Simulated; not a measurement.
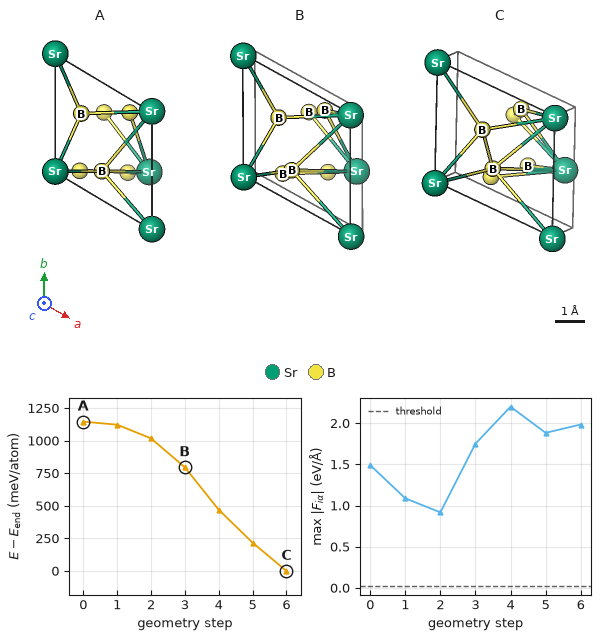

Frames of a relaxation of solid SrB₃ (a generated structure, set up in P1) (coarse preliminary run), marked on the history of the run. The picture is a ball-and-stick view of the cell of the calculation, reduced to other axes, seen along the c axis. Lengths and directions refer to the drawn axes.

Theory: DFT PBE, scalar-relativistic, plane waves, PAW. (plane-wave cutoff 420 eV; k-point mesh 6 × 6 × 6; occupations gaussian; smearing width 0.2 eV; no spin polarisation; cell and atoms relaxed; force threshold 0.025 eV/Å; at most 60 steps)

**What happens along the run?**

The run was cut off at its time limit before the relaxation converged, so the last structure is only a point on the way. A B atom moves most relative to the cell: 0.82 Å along [−3 −1 −3]. By element the largest moves are B 0.82 Å, Sr 0.18 Å. Cell: a 4.128 → 4.754 Å (+15.2 %), b 4.173 → 4.283 Å (+2.6 %), c 7.163 → 6.339 Å (−11.5 %), α 90.3° → 95.7°, β 105.1° → 109.3°, γ 119.5° → 112.5°. Volume +6.3 %. Some distances before and after: B–B 2.899 → 1.833 Å, B–B 2.624 → 1.580 Å, B–B 2.569 → 1.558 Å, B–B 3.032 → 2.119 Å. New bonds form: B–B (2.47 → 1.63 Å), B–B (2.49 → 1.59 Å), B–B (2.57 → 1.56 Å), B–B (2.62 → 1.58 Å). Bond angles that change, for instance: Sr–B–Sr 113.3° → 79.8°, Sr–B–Sr 107.3° → 138.5°, Sr–B–Sr 104.9° → 133.9°. The space group stays P1 (No. 1). The energy falls by 1146 meV per atom in 6 geometry steps. The largest force component goes from 1.5 to 2 eV/Å. Pressure: 2.91 GPa at the start and 6.48 GPa at the end. Cost: 4 min on 1 thread of Arm Neoverse V1 (shared host), peak memory 0.5 GiB. From step 0 to 3: a B atom moves most (0.32 Å), volume +3.4 %, energy −350 meV per atom. From step 3 to 6: a B atom moves most (0.51 Å), volume +2.8 %, energy −796 meV per atom.

```
step  E − E(0), meV/atom  largest force component, eV/Å  pressure, GPa  volume, Å³/atom
   0                0.00                         1.4914           2.91           12.785
   1              -23.46                         1.0884           1.50           13.005
   2             -128.18                         0.9172          -0.93           13.332
   3             -350.43                         1.7514          -0.05           13.224
   4             -676.16                         2.2005           3.94           13.005
   5             -928.97                         1.8834           6.04           13.214
   6            -1146.36                         1.9843           6.48           13.591
```
